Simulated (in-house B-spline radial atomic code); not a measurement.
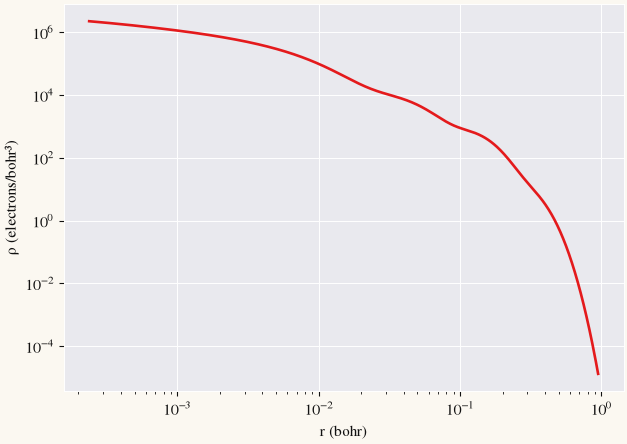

Po⁵⁵⁺ (Z = 84, 29 electrons); electrons: [Ar] 3d9 4s2 (open shells shared over both j by 2j + 1). All numbers are computed, not measured: Dirac-Hartree-Fock, average of configuration, Fermi nucleus, basis-set limit (an in-house B-spline radial code).

The plot shows the electron density ρ(r) on a logarithmic scale.

Describe it and give its main numbers.

Answer. The density falls from 2.3×10⁶ electrons/bohr³ at the inner end (r = 0.00024 bohr) to 0.001 at r = 0.779 bohr, a common measure of the size of an atom or ion. The highest occupied orbital, 4s (⟨r⟩ = 0.324 bohr, −3546 eV), is also the most diffuse and sets the fall-off far out: over the last part drawn ln ρ falls by 26 per bohr, against 2√(−2ε) = 32 for the pure exponential. The steps in the slope mark the shells; the radial density has its minima at 0.021 and 0.090 bohr.

Time and hardware: the calculation behind this took 0.39 s of wall time on one thread (processor not recorded).
